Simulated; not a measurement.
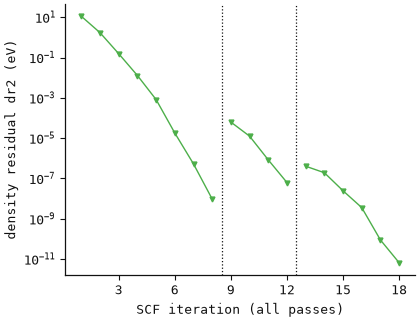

The plot shows the SCF iterations of a calculation: density residual dr2. Each stretch between dotted lines is the SCF of one geometry step of a relaxation. The starting density is a sum of atomic densities corrected by a trained network. Pass 3 re-solves the same geometry on a plane-wave basis chosen afresh for the new cell.

W₃O₄ (7 atoms in the cell, total charge −4), run with an electronic-structure code.

```
crystal:
  lattice:
    - [4.2817608731, 0.0, 0.0]
    - [0.0, 4.2817608731, 0.0]
    - [0.0, 0.0, 4.2817608731]
  atoms:
    - { symbol: W, position: [0.5, 0.5, 0.0] }
    - { symbol: W, position: [0.0, 0.5, 0.5] }
    - { symbol: W, position: [0.5, 0.0, 0.5] }
    - { symbol: O, position: [0.5, 0.5, 0.5] }
    - { symbol: O, position: [0.5, 0.0, 0.0] }
    - { symbol: O, position: [0.0, 0.5, 0.0] }
    - { symbol: O, position: [0.0, 0.0, 0.5] }
basis:
  ecutwfc: 420
kpoints:
  mp_grid: { grid: [10, 10, 10] }
hamiltonian:
  xc: pbe
scf:
  occupations: { method: gaussian, width: 0.1 }
  max_iter: 75
output:
  forces: true
  eigenvalues: true
  stress: true
relax:
  adjacent_minimum: "off"
  f_tol: 0.01
  max_steps: 80
  cell: { stress_tol: 0.05 }
total_charge: -4
```

Run as:
```bash
dft run input.yaml --threads 1 --pin off --max-ram 2048MiB --backend cpu --events-out ev --progress --plain --runs-dir out
```

### Was self-consistency reached?

Converged, in 18 iterations in all. There are 3 passes, of 8, 4 and 6 iterations. In pass 1, the residual falls at every step. The relaxation met its thresholds.

### Is anything amiss with this input?

The input holds a fault (a charge that the system can't hold). The SCF closed all the same, which doesn't make the results meaningful for the real system.

Time and hardware: the run behind this (7 atoms in its input) took 33 s on one thread of Arm Neoverse V1, with a peak memory of 0.41 GiB. The host was shared, and the program was a development build.
